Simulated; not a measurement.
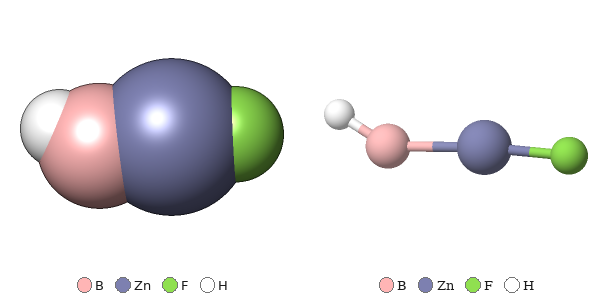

Both panels show the same species.

The species is neutral and a spin doublet. Computed geometry: PBE0-D4/def2-TZVP optimisation. No frequency run is at hand to confirm it as a minimum.

### What is the molecular formula?

BFHZn, 4 atoms: 1 boron, 1 fluorine, 1 hydrogen and 1 zinc.

### Count the bonded pairs by element.

1 B–Zn, 1 F–Zn, 1 B–H.

### What is its SMILES?

[BH][Zn][F]

### Name functional groups in it.

Among them: B–H bond.

Cost: the PBE0-D4/def2-TZVP relaxation behind this (4 atoms in its input) took 39 s of wall time on 2 threads of Arm Neoverse V2. The host was shared with other jobs. The program was a development build.
